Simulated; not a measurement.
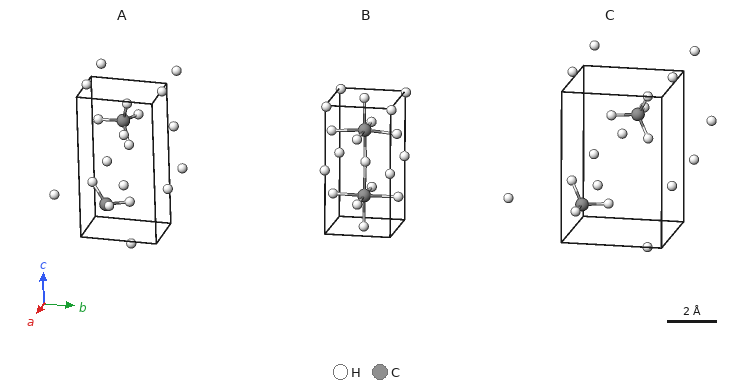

3 geometries from one relaxation of a crystal of H4C (built on the Mn4N-221 type type), in shuffled order. Style: ball-and-stick. Shown: the cell of the calculation, slightly off an axis.

Case: shaken.

The calculation used an electronic-structure code, DFT, PBEsol, plane waves, PAW. Set-up: plane-wave cutoff 420 eV; k-point mesh 6 × 6 × 4; occupations fermi dirac; smearing width 0.05 eV; no spin polarisation; cell and atoms relaxed; force threshold 0.01 eV/Å; at most 120 steps.

Put them in the order of the run, from the start to the converged end.

Answer. B, A, C. They are steps 0, 13, 53, at +1275 meV per atom, +109 meV per atom relative to the last. After 40 accepted moves (53 points after the start) the energy has fallen by 1275 meV per atom. The largest force component goes from 0.54 to 0.0038 eV/Å. The pressure goes from 2.68 to 0.02 GPa. The line search rejected the trial steps at points 14, 41, 42, 43, 49, 50, 51 of the run. At 6 points the geometry stayed and the basis and grid were re-selected for the new cell (energy shift of 43.7 meV per atom at most each time). The largest move relative to the cell is that of an H atom, 2.83 Å along [1 −2 0]. Largest moves by element: H 2.83 Å, C 2.11 Å. The volume changes by +175.7 %, with a 2.730 → 4.171 Å (+52.8 %), b 2.745 → 4.218 Å (+53.7 %), c 5.473 → 6.425 Å (+17.4 %), α 89.6° → 89.8°, β 91.1° → 90.3°, γ 90.6° → 90.4°. Among the contacts that change: C–H 1.337 → 3.955 Å, C–H 1.418 → 4.005 Å, C–H 1.330 → 3.188 Å, C–H 1.371 → 3.188 Å. New bonds form, among them: C–H (2.32 → 1.10 Å), C–H (2.35 → 1.10 Å). Bonds break, among them: C–H (1.33 → 3.19 Å), C–H (1.34 → 3.96 Å), C–H (1.37 → 3.19 Å). Bond angles that change, for instance: H–C–H 176.6° → 109.8°, H–C–H 88.0° → 109.5°, H–C–H 91.2° → 109.4°. The space group (tolerance 0.01 Å) goes from P1 (No. 1) to P-1 (No. 2).

Limits of the set-up: layers or molecules are held without a dispersion correction, so their spacing is unreliable.

The PBEsol relaxation behind this (10 atoms in its input) took 3 min (wall time) on 2 threads of Arm Neoverse V2, with a peak memory of 0.45 GiB. Launch command: `dft run input.yaml --threads 2 --pin off --max-ram 2211MiB --backend cpu --events-out ev --progress --plain --runs-dir out`. The host was shared, so the time is rough. The program was a development build.
